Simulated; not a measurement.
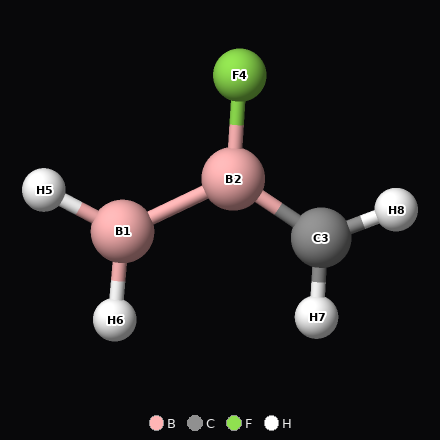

The system is CH4B2F, SMILES BB([CH2-])F, charge −1; the picture shows the reference structure. 
- Coordinates scanned: (1) umbrella angle at C3 (between each of its bonds and their common axis; 90 is planar); (2) change of the bonds C3–B2, C3–H7, C3–H8, all alike.
- Nothing is relaxed (all other coordinates rigid).
- The scan uses an 11 × 11 grid.
- Points are written as (first, second).
- Energies: kcal/mol, counted from the lowest grid point.
- Method: RKS wB97X-V/def2-SVPD.

Its coordinates:

```xyz
8

B    -0.3203    1.3600   -0.2112
B    -0.1513   -0.3093   -0.4016
C     0.4909   -1.1145    0.6388
F    -0.6415   -0.9264   -1.6024
H    -0.8267    2.1401   -1.0157
H     0.0829    1.9125    0.8068
H     0.8659   -0.6468    1.5594
H     0.6486   -2.2052    0.5949
```

Range: umbrella angle at C3 (between each of its bonds and their common axis; 90 is planar) from 66.0 to 114.0°; change of the bonds C3–B2, C3–H7, C3–H8, all alike from −0.134 to 0.208 Å.

**What landscape does the calculation give?**

The lowest grid point is at (90.0°, 0.002 Å). No other kind of well shows on this grid. The highest grid point, (66.0°, −0.134 Å), lies 52.1 kcal/mol above the lowest. Round the minimum the two coordinates are nearly uncoupled.

```csv
"second ↓, first →",66.0,70.8,75.6,80.4,85.2,90.0,94.8,99.6,104.4,109.2,114.0
0.208,46.8,43.2,40.6,38.8,37.8,37.4,37.8,38.8,40.6,43.1,46.7
0.173,38.2,34.2,31.1,29.0,27.8,27.4,27.8,29.0,31.1,34.1,38.2
0.139,31.0,26.5,23.0,20.6,19.2,18.7,19.2,20.6,23.0,26.4,31.0
0.105,25.1,20.0,16.2,13.5,11.8,11.3,11.8,13.5,16.2,20.0,25.0
0.071,20.7,15.2,10.9,7.9,6.1,5.5,6.1,7.9,10.9,15.1,20.7
0.037,18.3,12.2,7.6,4.3,2.3,1.6,2.3,4.3,7.6,12.2,18.2
0.002,18.2,11.7,6.6,3.0,0.8,0.0,0.8,3.0,6.6,11.6,18.2
−0.032,21.0,13.9,8.5,4.6,2.2,1.3,2.2,4.6,8.5,13.9,20.9
−0.066,27.1,19.6,13.8,9.6,6.9,6.0,6.9,9.5,13.8,19.6,27.1
−0.100,37.2,29.3,23.1,18.5,15.7,14.7,15.7,18.5,23.0,29.2,37.2
−0.134,52.1,43.7,37.1,32.3,29.3,28.2,29.3,32.3,37.1,43.7,52.1
```

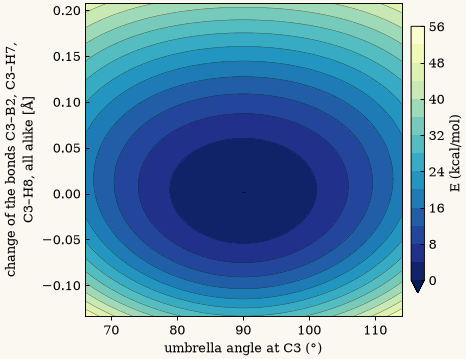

Drawn: filled contours. Between grid points the surface is interpolated.

The whole map (121 points run) took 42 min on 1 thread of Arm Neoverse N1 (shared host).
